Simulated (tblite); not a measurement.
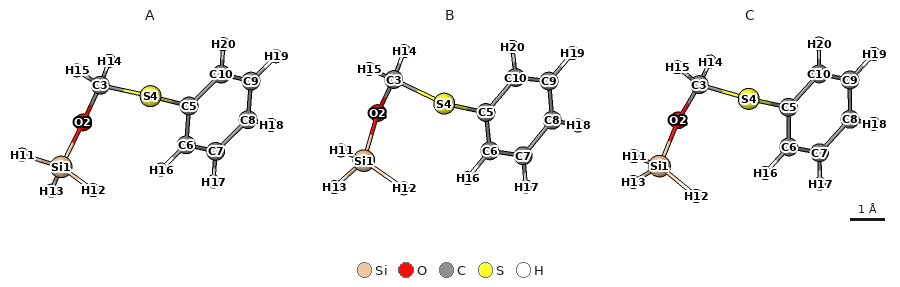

3 geometries from one relaxation of C₇H₁₀OSSi, in shuffled order. A ball-and-stick model, seen at a tilt.

Computed with GFN2-xTB geometry optimisation, gas phase (tblite). 

Order the frames from highest to lowest energy.

Answer. B, C, A. They are steps 0, 50, 117, at +57.5 kJ/mol, +1.92 kJ/mol relative to the last. After 117 geometry steps the energy has fallen by 57.5 kJ/mol. The atom that moves furthest after the best rigid fit is H11 (0.74 Å). By element the largest moves are H 0.74 Å, O 0.37 Å, S 0.35 Å, C 0.26 Å, Si 0.20 Å. Near-neighbour distances that change, for instance: Si1–S4 3.037 → 3.531 Å, Si1–O2 1.716 → 1.631 Å, C5–C6 1.359 → 1.385 Å, C6–H16 1.060 → 1.079 Å. Among the angles between lasting bonds that change: Si1–O2–C3 112.8° → 129.0°, C3–S4–C5 108.9° → 98.7°, O2–Si1–H13 107.1° → 97.3°. The run took 1.9 s on 1 thread of Arm Neoverse N1 (shared host).
